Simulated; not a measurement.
# Dielectric response of KF (001) films, part 4 of 6

How well do thin rocksalt KF (001) films screen a perpendicular field?

Plane-wave DFT, PBE, built-in PAW (the session's first sound run).

So far. Step 17 (Response with the atoms relaxed, 10 atoms, units 5): The induced dipole is that of a conductor 12.55 Å thick. Step 18 (Relaxation, 16 atoms, units 8): The gap is 5.24 eV, with the valence edge 5.98 eV and the conduction edge 0.74 eV under the upper vacuum level.

## Step 19: Side by side

Times are for 4 threads of Arm Neoverse V1, shared host. Results by setting:

| no. | units | gap by band count (eV) | electron affinity, upper face (eV) | time | memory (GiB) |
| --- | --- | --- | --- | --- | --- |
| 1 | 3 | 5.182 | 0.8018 | 15 s | 0.58 |
| 2 | 5 | 5.227 | 0.7502 | 24 s | 0.82 |
| 3 | 8 | 5.238 | 0.7386 | 74 s | 1.3 |

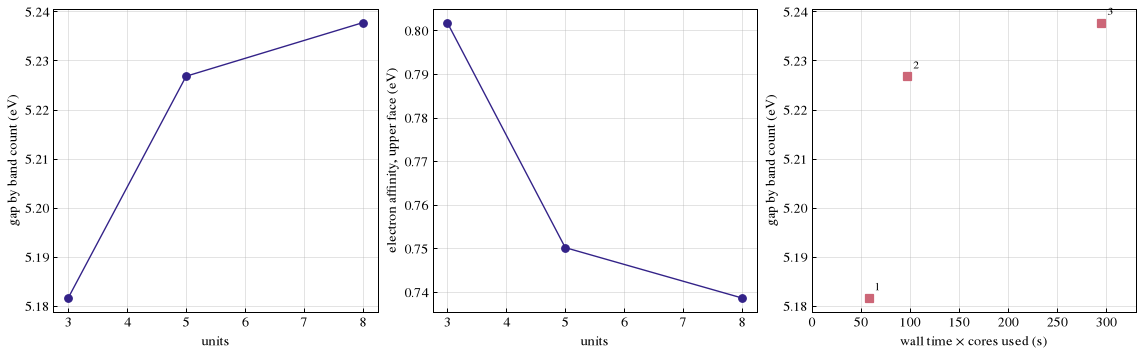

The series as plots; the last panel sets the first result against cost, with the runs numbered as in the table.

The valence density, planar mean (3) oscillates, so the rows of the table below give means over windows of 1 Å about each position, cut where the curve ends. Its maxima inside the range that stand out by 2 % of the span (Å: e/Å³): 9.0: 1.10, 11.7: 1.12, 14.3: 1.10. Its minima: 10.4: 0.0347, 13.0: 0.0347.

The runs together. Table of valence density, planar mean by z; means over each step:

| z (Å) | 3 (e/Å³) | 5 (e/Å³) | 8 (e/Å³) |
| --- | --- | --- | --- |
| 5 | 7.4e-6 | 8.6e-6 | 1.1e-5 |
| 6 | 1.3e-4 | 1.5e-4 | 2.0e-4 |
| 7 | 0.00327 | 0.00401 | 0.00545 |
| 8 | 0.147 | 0.178 | 0.231 |
| 9 | 0.849 | 0.833 | 0.807 |
| 10 | 0.126 | 0.111 | 0.0891 |
| 11 | 0.368 | 0.425 | 0.504 |
| 12 | 0.705 | 0.653 | 0.577 |
| 13 | 0.0681 | 0.0657 | 0.0719 |
| 14 | 0.659 | 0.679 | 0.740 |
| 15 | 0.416 | 0.395 | 0.323 |
| 16 | 0.0118 | 0.110 | 0.142 |
| 17 | 3.7e-4 | 0.837 | 0.847 |
| 18 | 2.0e-5 | 0.181 | 0.140 |
| 19 | 1.2e-6 | 0.281 | 0.324 |
| 20 | 0 | 0.772 | 0.742 |
| 21 | 0 | 0.0609 | 0.0696 |
| 22 | 0 | 0.00142 | 0.587 |
| 23 | 0 | 8.3e-5 | 0.652 |

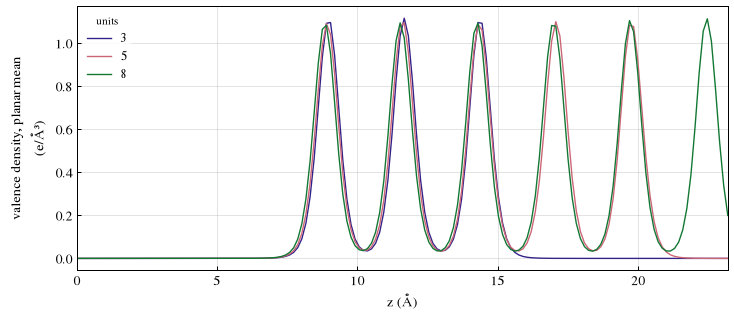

Valence density, planar mean, plotted against z.

## Step 20: Single point on the relaxed film, 16 atoms, units 8

The next thickness, treated alike, so that differences show the interior and the faces cancel.

input.yaml reads:

```yaml
crystal:
  lattice:
    - [3.78302128, 0.0, 0.0]
    - [0.0, 3.78302128, 0.0]
    - [0.0, 0.0, 36.725]
  atoms:
    - { symbol: K, position: [0.5, 0.5, 0.2403764858] }
    - { symbol: F, position: [0.0, 0.0, 0.2410754751] }
    - { symbol: K, position: [0.0, 0.0, 0.3143539009] }
    - { symbol: F, position: [0.5, 0.5, 0.3140132071] }
    - { symbol: K, position: [0.5, 0.5, 0.388547572] }
    - { symbol: F, position: [0.0, 0.0, 0.3886504112] }
    - { symbol: K, position: [0.0, 0.0, 0.4628727026] }
    - { symbol: F, position: [0.5, 0.5, 0.4628335869] }
    - { symbol: K, position: [0.5, 0.5, 0.5371273008] }
    - { symbol: F, position: [0.0, 0.0, 0.5371663926] }
    - { symbol: K, position: [0.0, 0.0, 0.6114524319] }
    - { symbol: F, position: [0.5, 0.5, 0.6113495844] }
    - { symbol: K, position: [0.5, 0.5, 0.685646104] }
    - { symbol: F, position: [0.0, 0.0, 0.6859867955] }
    - { symbol: K, position: [0.0, 0.0, 0.7596235238] }
    - { symbol: F, position: [0.5, 0.5, 0.7589245256] }
kpoints:
  mp_grid: { grid: [8, 8, 1] }
hamiltonian:
  xc: pbe
scf:
  occupations: { method: fixed }
  convergence: { dr2_threshold: 1.0e-09 }
efield:
  axis: 3
  dipole_correction: true
  ramp_position: 0.97
  ramp_width: 0.06
output:
  eigenvalues: true
  dos: { projected: true, e_range: [-7, 7] }
  write_potential: true
  write_density: true
  volumetric_format: npy
checkpoint:
  write: end8.run
  compress: false
  write_wavefunctions: false
```

Started as:

```
$ dft run input.yaml --threads 4 --pin off --max-ram 8192MiB --backend cpu --events-out ev --progress --plain --runs-dir out
```

Numbers of over 12 decimals in the logs are rounded to 6 here.

The program printed:

```text
[...]
Crystal: 16 atoms, lattice volume = 525.581 Å³
Basis set: ecut = 420 eV, 10211 PW (Γ)
Bands: 80, of which v1, the nominal top of the filled ones, is band 64 counted from 1 (63 counted from 0)
Symmetry: 8 space group operations
k-points: 15 of 64
[...]
k-point 1: bands = [... 60 lower, -1.6532, -1.6510, -1.6080, -1.6079, 3.8579, 3.8755, 4.6974, 4.8519, ... 12 higher]
  k-point 2: bands = [... 60 lower, -1.7323, -1.7221, -1.7138, -1.7138, 4.3716, 4.3899, 5.2563, 5.5216, ... 12 higher]
  k-point 14: bands = [... 60 lower, -1.6764, -1.6764, -1.6651, -1.6651, 6.5238, 6.5238, 6.7340, 6.7340, ... 12 higher]
[key lines of the parts left out:]
SCF converged after 8 iterations
Free energy (F): -18790.096446 eV
Fermi energy:    -1.563435 eV
Dipole field:    D = 0.000002 V/Å  (p = 0.000005 e·Å, saw-weighted, corrected)
Work function:   Φ+ = 5.9762 eV   Φ− = 5.9761 eV
```

Run time: 25 s. Hardware: 4 threads of Arm Neoverse V1, shared host; peak memory 1.4 GiB.

Running mean over 2.675 Å of the planar mean; the ramp of the sawtooth is left out. Electron's electrostatic potential energy less the highest filled level against z:

| z (Å) | electron's electrostatic potential energy less the highest filled level (eV) |
| --- | --- |
| 4 | 5.98 |
| 6 | 5.96 |
| 8 | 1.87 |
| 10 | 1.36 |
| 12 | 1.25 |
| 14 | 1.22 |
| 16 | 1.38 |
| 18 | 1.37 |
| 20 | 1.23 |
| 22 | 1.24 |
| 24 | 1.42 |
| 26 | 1.32 |
| 28 | 1.29 |
| 30 | 5.75 |
| 32 | 5.98 |

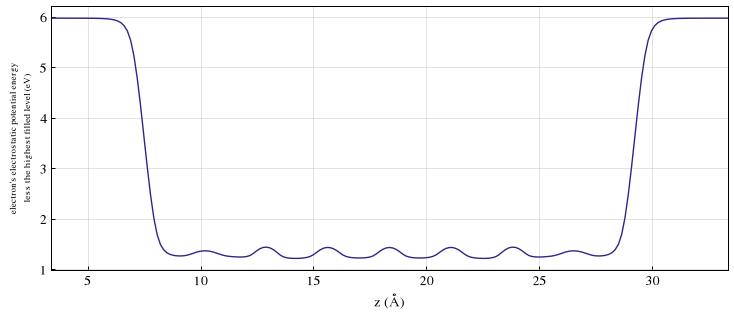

Electron's electrostatic potential energy less the highest filled level against z.

The gap is 5.24 eV, with the valence edge 5.98 eV and the conduction edge 0.74 eV under the upper vacuum level.

## Step 21: Single point, 16 atoms, units 8, field 0.05 V/Å

input.yaml, as its differences from that of step 20:

```diff
@@ -28,3 +28,3 @@
   occupations: { method: fixed }
-  convergence: { dr2_threshold: 1.0e-09 }
+  convergence: { dr2_threshold: 1.0e-10 }
 efield:
@@ -34,5 +34,4 @@
   ramp_width: 0.06
+  amplitude: 0.05
 output:
-  eigenvalues: true
-  dos: { projected: true, e_range: [-7, 7] }
   write_potential: true
@@ -40,5 +39 @@
   volumetric_format: npy
-checkpoint:
-  write: end8.run
-  compress: false
-  write_wavefunctions: false
```

The program printed:

```text
[...]
Crystal: 16 atoms, lattice volume = 525.581 Å³
Basis set: ecut = 420 eV, 10211 PW (Γ)
Bands: 80, of which v1, the nominal top of the filled ones, is band 64 counted from 1 (63 counted from 0)
Symmetry: 8 space group operations
k-points: 15 of 64
[...]
k-point 0: bands = [... 60 lower, -1.5710, -1.5057, -1.3233, -1.3233, 3.3543, 4.0013, 4.3421, 4.5561, ... 12 higher]
  k-point 1: bands = [... 60 lower, -1.6154, -1.5031, -1.4143, -1.3677, 3.5335, 4.1892, 4.5461, 4.8004, ... 12 higher]
  k-point 2: bands = [... 60 lower, -1.7209, -1.6162, -1.5019, -1.4733, 4.0417, 4.7104, 5.0834, 5.4919, ... 12 higher]
  k-point 14: bands = [... 60 lower, -1.6750, -1.4398, -1.4398, -1.4324, 6.4621, 6.4621, 6.7405, 6.7405, ... 12 higher]
[key lines of the parts left out:]
SCF converged after 12 iterations
Free energy (F): -18790.097525 eV
Fermi energy:    -1.323305 eV
Dipole field:    D = 0.014861 V/Å  (p = 0.043165 e·Å, saw-weighted, corrected)
```

Elapsed: 29 s, on 4 threads; peak memory 1.4 GiB; 1.9 min of CPU time.

The dipole is 0.0432 e·Å, and the gap on the mesh 4.678 eV.

## Step 22: Single point, 16 atoms, units 8, field -0.05 V/Å

input.yaml, as its differences from that of step 21:

```diff
@@ -34,3 +34,3 @@
   ramp_width: 0.06
-  amplitude: 0.05
+  amplitude: -0.05
 output:
```

The program printed:

```text
[...]
Crystal: 16 atoms, lattice volume = 525.581 Å³
Basis set: ecut = 420 eV, 10211 PW (Γ)
Bands: 80, of which v1, the nominal top of the filled ones, is band 64 counted from 1 (63 counted from 0)
Symmetry: 8 space group operations
k-points: 15 of 64
[...]
k-point 0: bands = [... 60 lower, -1.5710, -1.5057, -1.3233, -1.3233, 3.3553, 4.0004, 4.3421, 4.5559, ... 12 higher]
  k-point 1: bands = [... 60 lower, -1.6153, -1.5031, -1.4143, -1.3677, 3.5346, 4.1883, 4.5460, 4.8004, ... 12 higher]
  k-point 2: bands = [... 60 lower, -1.7209, -1.6162, -1.5019, -1.4734, 4.0428, 4.7095, 5.0832, 5.4919, ... 12 higher]
  k-point 14: bands = [... 60 lower, -1.6750, -1.4398, -1.4398, -1.4324, 6.4621, 6.4621, 6.7405, 6.7405, ... 12 higher]
[key lines of the parts left out:]
SCF converged after 12 iterations
Free energy (F): -18790.097525 eV
Fermi energy:    -1.323313 eV
Dipole field:    D = -0.014859 V/Å  (p = -0.043158 e·Å, saw-weighted, corrected)
```

Wall time 30 s (4 threads); peak memory 1.4 GiB; 2 min of CPU time.

The dipole is -0.0432 e·Å, and the gap on the mesh 4.679 eV.

## Step 23: Response with the atoms held, 16 atoms, units 8

This step: plane-wave DFT, PBE, built-in PAW; response to a field along the normal, atoms held.

Local field over the applied field, running mean. From the potentials at -0.05 and 0.05 V/Å; running mean over 2.675 Å, taken twice. Table of local field over applied field by z:

| z (Å) | local field over applied field |
| --- | --- |
| 4 | 0.999 |
| 6 | 0.946 |
| 8 | 0.642 |
| 10 | 0.498 |
| 12 | 0.506 |
| 14 | 0.509 |
| 16 | 0.508 |
| 18 | 0.509 |
| 20 | 0.508 |
| 22 | 0.509 |
| 24 | 0.508 |
| 26 | 0.500 |
| 28 | 0.548 |
| 30 | 0.858 |
| 32 | 0.995 |

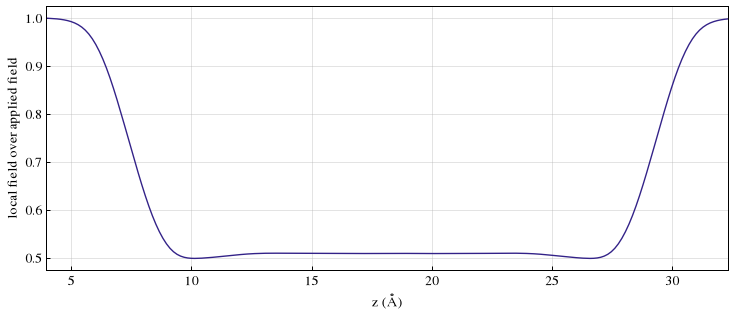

Local field over applied field, plotted against z.

The induced dipole is that of a conductor 10.91 Å thick.

## Step 24: Relaxing in the field, 16 atoms, units 8, field 0.05 V/Å

This step: plane-wave DFT, PBE, built-in PAW.

The same pair of relaxations in the field for this thickness.

input.yaml, as its differences from that of step 22:

```diff
@@ -34,3 +34,6 @@
   ramp_width: 0.06
-  amplitude: -0.05
+  amplitude: 0.05
+relax:
+  f_tol: 0.0006
+  max_steps: 70
 output:
```

The program printed:

```text
[...]
Crystal: 16 atoms, lattice volume = 525.581 Å³
Basis set: ecut = 420 eV, 10211 PW (Γ), exchange–correlation on 54×54×500 points (8 copies of the dense FFT grid, shifted against one another)
Bands: 80, of which v1, the nominal top of the filled ones, is band 64 counted from 1 (63 counted from 0)
Symmetry: 8 space group operations
k-points: 15 of 64
[...]
- { symbol: K, position: [0, 0.0, 0.462965] }
    - { symbol: F, position: [0.5, 0.5, 0.462739] }
    - { symbol: K, position: [0.5, 0.5, 0.537225] }
    - { symbol: F, position: [0, 0.0, 0.537073] }
    - { symbol: K, position: [0, 0.0, 0.611560] }
    - { symbol: F, position: [0.5, 0.5, 0.611254] }
    - { symbol: K, position: [0.5, 0.5, 0.685725] }
    - { symbol: F, position: [0, 0.0, 0.685912] }
    - { symbol: K, position: [0, 0.0, 0.759766] }
    - { symbol: F, position: [0.5, 0.5, 0.758785] }
[key lines of the parts left out:]
SCF converged after 6 iterations
Free energy (F): -18790.098141 eV
Fermi energy:    -1.505429 eV
Dipole field:    D = 0.026676 V/Å  (p = 0.077481 e·Å, saw-weighted, corrected)
```

It took 82 s on 4 threads; peak memory 1.2 GiB.

The relaxation took 5 steps and lowered the energy by 8.6e-4 eV; the largest force on the free atoms ends at 2.4e-4 eV/Å.

The dipole is 0.0775 e·Å, and the gap on the mesh 5.066 eV.

## Step 25: Relaxing in the field, 16 atoms, units 8, field -0.05 V/Å

The opposite sign, again from the field-free geometry; the difference of the two cancels what relaxes without a field.

input.yaml, as its differences from that of step 24:

```diff
@@ -34,3 +34,3 @@
   ramp_width: 0.06
-  amplitude: 0.05
+  amplitude: -0.05
 relax:
```

The program printed:

```text
[...]
Crystal: 16 atoms, lattice volume = 525.581 Å³
Basis set: ecut = 420 eV, 10211 PW (Γ), exchange–correlation on 54×54×500 points (8 copies of the dense FFT grid, shifted against one another)
Bands: 80, of which v1, the nominal top of the filled ones, is band 64 counted from 1 (63 counted from 0)
Symmetry: 8 space group operations
k-points: 15 of 64
[...]
- { symbol: K, position: [0, 0.0, 0.462775] }
    - { symbol: F, position: [0.5, 0.5, 0.462929] }
    - { symbol: K, position: [0.5, 0.5, 0.537036] }
    - { symbol: F, position: [0, 0.0, 0.537262] }
    - { symbol: K, position: [0, 0.0, 0.611361] }
    - { symbol: F, position: [0.5, 0.5, 0.611454] }
    - { symbol: K, position: [0.5, 0.5, 0.685569] }
    - { symbol: F, position: [0, 0.0, 0.686075] }
    - { symbol: K, position: [0, 0.0, 0.759492] }
    - { symbol: F, position: [0.5, 0.5, 0.759069] }
[key lines of the parts left out:]
SCF converged after 5 iterations
Free energy (F): -18790.098141 eV
Fermi energy:    -1.505541 eV
Dipole field:    D = -0.026677 V/Å  (p = -0.077484 e·Å, saw-weighted, corrected)
```

The job ended after 70 s (4 threads; peak memory 1.2 GiB; 4.6 min of CPU time).

The relaxation took 4 steps and lowered the energy by 8.6e-4 eV; the largest force on the free atoms ends at 2.2e-4 eV/Å.

The dipole is -0.0775 e·Å, and the gap on the mesh 5.066 eV.

## Step 26: Response with the atoms relaxed, 16 atoms, units 8

This step: plane-wave DFT, PBE, built-in PAW; response to a field along the normal, atoms relaxed.

Local field over the applied field, running mean. From the potentials at -0.05 and 0.05 V/Å; running mean over 2.675 Å, taken twice. Local field over applied field against z:

| z (Å) | local field over applied field |
| --- | --- |
| 5.0 | 0.994 |
| 7.5 | 0.462 |
| 10.0 | 0.0528 |
| 12.5 | 0.176 |
| 15.0 | 0.124 |
| 17.5 | 0.141 |
| 20.0 | 0.139 |
| 22.5 | 0.126 |
| 25.0 | 0.181 |
| 27.5 | 0.0118 |
| 30.0 | 0.756 |

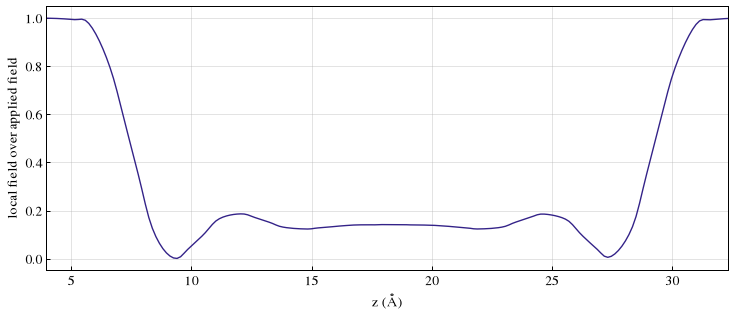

Local field over applied field, plotted against z.

The induced dipole is that of a conductor 19.59 Å thick.

## Step 27: Electronic ε from the series

This step: plane-wave DFT, PBE, built-in PAW; permittivity from the thickness series, atoms held.

Each added layer adds t(1 − 1/ε) to the dipole term, so the slope against thickness gives ε without a choice of where the film ends.

Numbers from this step:

```
slope                : 0.4914
intercept of the fit : 1.544 Å
ε of the interior    : 1.966
```

Equivalent conductor thickness against distance between the outer atoms:

| distance between the outer atoms (Å) | equivalent conductor thickness (Å) |
| --- | --- |
| 5.43 | 4.21 |
| 10.88 | 6.89 |
| 19.07 | 10.9 |

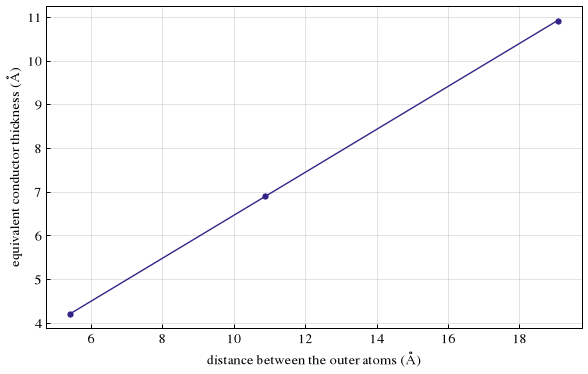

Equivalent conductor thickness, plotted against distance between the outer atoms.

By hand, from the thinnest and the thickest film: slope = (10.915 − 4.210) / (19.069 − 5.426) = 0.491, so ε = 1/(1 − 0.491) = 1.97.

## Step 28: Static ε from the series

This step: plane-wave DFT, PBE, built-in PAW; permittivity from the thickness series, atoms relaxed.

The same fit for the relaxed films. The nearer its slope lies to 1, the more ε hangs on small errors.

This step gave:

```yaml
slope: 0.8583
intercept_of_the_fit: 3.220 Å
eps_of_the_interior: 7.055
```

The equivalent conductor thickness by distance between the outer atoms:

| distance between the outer atoms (Å) | equivalent conductor thickness (Å) |
| --- | --- |
| 5.43 | 7.89 |
| 10.88 | 12.5 |
| 19.07 | 19.6 |

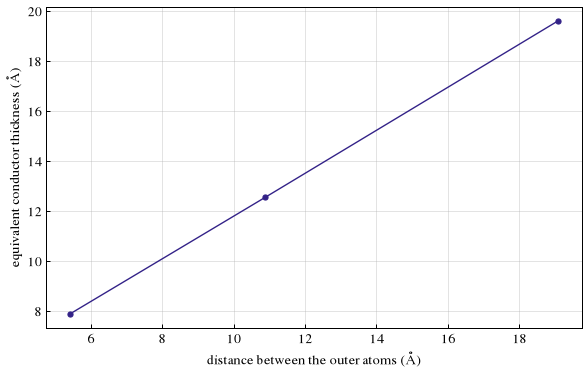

Equivalent conductor thickness against distance between the outer atoms.

By hand, from the thinnest and the thickest film: slope = (19.594 − 7.888) / (19.070 − 5.427) = 0.858, so ε = 1/(1 − 0.858) = 7.04. One nm of such a film has the capacitance of 3.9/7.04 = 0.55 nm of SiO₂ (its equivalent oxide thickness).

## Step 29: The bulk crystal

This step: plane-wave DFT, PBE, built-in PAW.

System of this step: rocksalt KF. It takes space group Fm-3m (No. 225, cubic). Conventional cell: a = 5.350 Å, b = 5.350 Å, c = 5.350 Å, α = 90.00°, β = 90.00°, γ = 90.00°. Nearest to K lie 6 F at 2.67 Å. F has 6 K at 2.67 Å nearest. Farther neighbours and most contacts between anions are not listed.

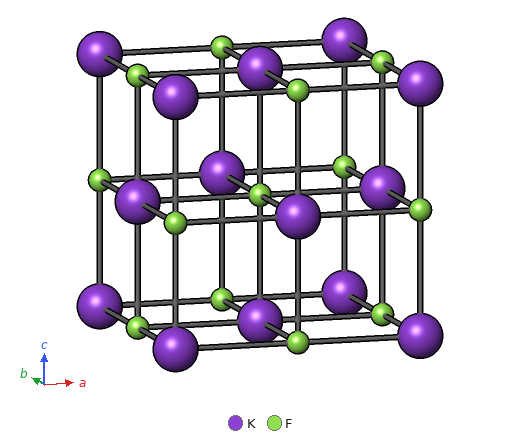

The cell of this step (potassium purple, fluorine green). Some periodic images of atoms are drawn too.

Band edges are better read in the bulk than in a thin slab, where confinement and surface states shift them. The bulk run gives them against its mean potential.

input.yaml reads:

```yaml
crystal:
  lattice:
    - [0.0, 2.675, 2.675]
    - [2.675, 0.0, 2.675]
    - [2.675, 2.675, 0.0]
  atoms:
    - { symbol: K, position: [0.0, 0.0, 0.0] }
    - { symbol: F, position: [0.5, 0.5, 0.5] }
kpoints:
  mp_grid: { grid: [10, 10, 10] }
  band_path: { path: [VBM, CBM], npoints: 1 }
hamiltonian:
  xc: pbe
scf:
  occupations: { method: fixed }
  convergence: { dr2_threshold: 1.0e-09 }
output:
  eigenvalues: true
checkpoint:
  write: bulk.run
  compress: false
  write_wavefunctions: false
```

The program printed:

```text
[...]
Crystal: 2 atoms, lattice volume = 38.283 Å³
Basis set: ecut = 420 eV, 725 PW (Γ)
Bands: 12, of which v1, the nominal top of the filled ones, is band 8 counted from 1 (7 counted from 0)
Symmetry: 48 space group operations
[...]
k-points: 47 of 1000
[...]
SCF iter   1: F=—  HF=-2348.797272 eV  |F-HF|=—  |Δ(HF+E_count)|=         —  Δρ=6.25e-4  dr2=6.88e-5  ethr=1.77e-3  ⟨swp⟩=4.3  Hψ=3045  notcnv=0  defer=79
[...]
SCF iter   9: F=-2348.797237 eV  HF=-2348.797237 eV  |F-HF|=2.36e-11  |Δ(HF+E_count)|=   1.12e-9  Δρ=3.12e-7  dr2=2.85e-11  ethr=6.25e-12  ⟨swp⟩=2.0  Hψ=2281  notcnv=0
SCF 1 converged in 9 iterations: F = -2348.797237 eV  dr2 = 2.85e-11
[...]
SCF converged after 9 iterations
Free energy (F): -2348.797237 eV
[...]
Internal energy: -2348.797237 eV  (E = F + TS)
E sigma→0 (E₀):  -2348.797237 eV
Fermi energy:    1.437267 eV
[...]
--- Band table (eV; the first three rows and the last of 47) ---
  k-point 0: bands = [... 4 lower, -7.9494, 1.4373, 1.4373, 1.4373, 7.6001, 12.1024, 12.1024, 12.1024]
  k-point 1: bands = [... 4 lower, -7.9530, 1.3453, 1.4029, 1.4029, 7.8805, 11.9344, 12.2354, 12.2354]
  k-point 2: bands = [... 4 lower, -7.9622, 1.1265, 1.3147, 1.3147, 8.6286, 11.6275, 12.5915, 12.5915]
  k-point 46: bands = [... 4 lower, -8.0481, 1.0682, 1.2532, 1.2990, 10.6731, 11.6863, 12.5073, 14.7949]
```

Run time: 0.88 s. Hardware: 4 threads; peak memory 0.27 GiB.

Numbers from this step:

- gap on the k-mesh: 6.163 eV
- gap along the path: 6.163 eV
- smallest direct gap along the path: 6.163 eV
- gap, the smaller of path and mesh: 6.163 eV

The gap is 6.16 eV.

(Part 4 of 6 ends here.)

[Logs are printed without paths, hosts, clocks, repeated set-up lines and the standing remarks that a program may print on its own settings, such as how far it seeks lower states.]

[Hosts, paths, dates, database ids (printed as entryN), source tags and the programs' standing remarks are cut or masked in the printed files.]

[Maps of the electrostatic potential energy from the program leave out the sawtooth potential of an applied field or a dipole correction, so their vacuum need not be flat; planar profiles and work functions include it.]
